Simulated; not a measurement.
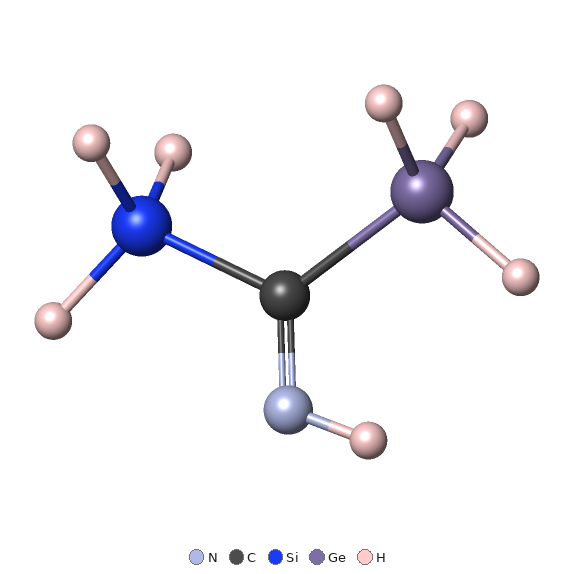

Figure made from data computed with an electronic-structure code.

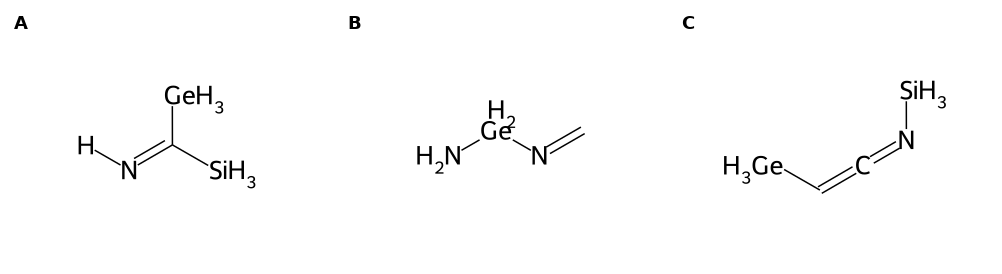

**Which structural formula matches the 3D model?**

A, `[H]/N=[C](/[SiH3])[GeH3]`.

Time and hardware: 3 timed runs behind this took 9.5 s to 2.7 min of wall time each, on 4 threads of Arm Neoverse V1 or Intel Xeon Platinum 8259CL. Shared hosts; development build.
